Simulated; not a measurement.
**Al3Pd2: a trial structure relaxed**

The task: take a trial cell of Al3Pd2 to zero force and stress.

Computed with an electronic-structure code (DFT PBE, scalar-relativistic, plane waves, PAW, unless a step's input says otherwise).

## 1. The structure to begin with

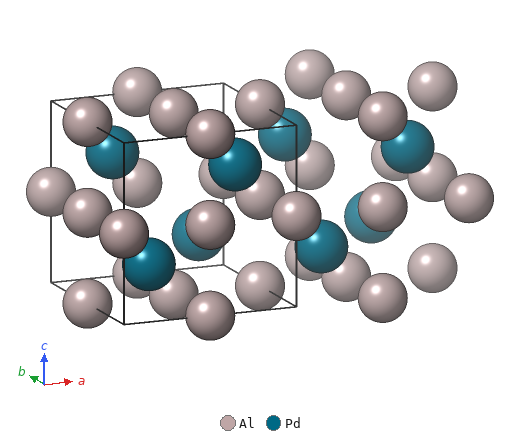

The starting structure, seen slightly off an axis (aluminium light grey, palladium blue). 2×1×1 cells are drawn. Atoms on the faces are drawn again on the opposite ones.

As a file:

```cif
data_structure
_symmetry_space_group_name_H-M 'Pn-3m:1'
_symmetry_Int_Tables_number 224
_cell_length_a 5.3371
_cell_length_b 5.3371
_cell_length_c 5.3371
_cell_angle_alpha 90.000
_cell_angle_beta 90.000
_cell_angle_gamma 90.000
_cell_volume 152.03
loop_
_atom_site_label
_atom_site_type_symbol
_atom_site_symmetry_multiplicity
_atom_site_Wyckoff_symbol
_atom_site_fract_x
_atom_site_fract_y
_atom_site_fract_z
_atom_site_occupancy
Al1 Al 6 d 0.00000 0.50000 0.50000 1
Pd1 Pd 4 b 0.25000 0.25000 0.25000 1
```

A structure generator made this guess: species swapped into a database cell of Cd3P2 (Pn-3m, No. 224), with Al on the Cd sites and Pd on the P sites. Its size is a rough estimate.

## 2. Probe: one point on a coarse mesh

The input, input.yaml:

```yaml
crystal:
  lattice:
    - [5.33712276, 0.0, 0.0]
    - [0.0, 5.33712276, 0.0]
    - [0.0, 0.0, 5.33712276]
  atoms:
    - { symbol: Al, position: [0.0, 0.5, 0.5] }
    - { symbol: Al, position: [0.0, 0.5, 0.0] }
    - { symbol: Al, position: [0.5, 0.0, 0.5] }
    - { symbol: Al, position: [0.0, 0.0, 0.5] }
    - { symbol: Al, position: [0.5, 0.0, 0.0] }
    - { symbol: Al, position: [0.5, 0.5, 0.0] }
    - { symbol: Pd, position: [0.25, 0.25, 0.25] }
    - { symbol: Pd, position: [0.25, 0.75, 0.75] }
    - { symbol: Pd, position: [0.75, 0.75, 0.25] }
    - { symbol: Pd, position: [0.75, 0.25, 0.75] }
basis:
  ecutwfc: 420
kpoints:
  mp_grid: { grid: [4, 4, 4] }
hamiltonian:
  xc: pbe
scf:
  occupations: { method: gaussian, width: 0.1 }
  lower_state_search: "off"
output:
  forces: true
  stress: true
  eigenvalues: true
```

Command:

```sh
> dft run input.yaml --threads 1 --pin off --max-ram 2560MiB --backend cpu --events-out ev --progress --plain --runs-dir out
```

The log of the run, shortened:

```text
Warning: RAYON_NUM_THREADS=1 ignored (pool sized by the plan → 1); use --threads N
[...]
Pseudopotentials: kind: paw
Pseudopotential: Al, paw, valence charge 3, recommended cutoff 420 eV (normal), Al.paw
Pseudopotential: Pd, paw, valence charge 18, recommended cutoff 420 eV (normal), Pd.paw
Functional definition: PBE
[...]
Crystal: 10 atoms, lattice volume = 152.027 Å³
Basis set: ecut = 420 eV, 2945 PW (Γ), exchange–correlation on 72×72×72 points (8 copies of the dense FFT grid, shifted against one another)
Bands: 55, of which v1, the nominal top of the filled ones, is band 45 counted from 1 (44 counted from 0)
Symmetry: 48 space group operations
Space group: Pn-3m (ITA 224), of the structure as read, at distance tolerance 5.3e-5 Å
[...]
Entropy (-TS):   -0.027020 eV (-2.702 meV/atom)
Fermi energy:    13.017381 eV
[...]
--- Forces (eV/Å), atoms counted from 1 ---
  atom   1  Al     0.00000000    -0.00000000     0.00000000
  atom   2  Al     0.00000000     0.00000000     0.00000000
  atom   3  Al     0.00000000     0.00000000    -0.00000000
  atom   4  Al    -0.00000000    -0.00000000     0.00000000
  atom   5  Al     0.00000000    -0.00000000    -0.00000000
  atom   6  Al     0.00000000    -0.00000000     0.00000000
  atom   7  Pd     0.00000000    -0.00000000     0.00000000
  atom   8  Pd     0.00000000    -0.00000000     0.00000000
[...]
--- Stress (GPa, compression-positive) ---
       42.943011      -0.000000       0.000000
        0.000000      42.943011       0.000000
        0.000000       0.000000      42.943011
  P = ⅓ Tr σ = 42.9430 GPa (429.430 kbar)
--- Band table (eV; the first three rows and the last of 10) ---
[...]
```

It took 11 s on 1 thread of Intel Xeon at 2.50GHz (Skylake/Cascade Lake), shared host; peak memory 0.41 GiB.

Read-out: pressure 42.9 GPa, largest force 0.00 eV/Å, gap on this mesh none (metal). A cheap, loose relaxation comes first.

[end of part 1 of 3]
